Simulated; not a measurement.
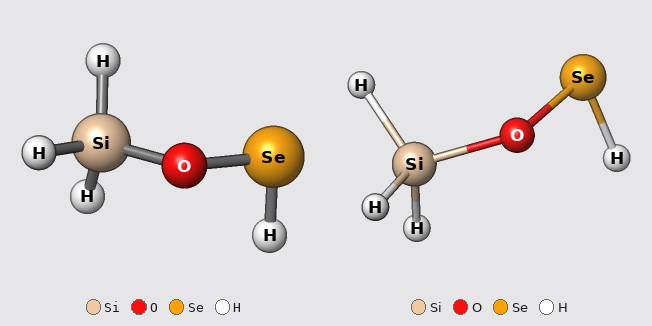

The same structure drawn twice, from different directions.

The computed structure is the end point of a PBE0-D4/def2-TZVP optimisation. No frequency run is at hand to confirm it as a minimum.

What does the picture show?

It has 7 atoms: 4 hydrogen, 1 oxygen, 1 selenium and 1 silicon (H₄OSeSi). This geometry has C1 symmetry. Coordination: 1 Si tetrahedral; 1 O bent; 1 Se bent.

The PBE0-D4/def2-TZVP run behind this (7 atoms in its input) took 26 s of wall time on 2 threads of Arm Neoverse V2. The host was shared with other jobs. The program was a development build.
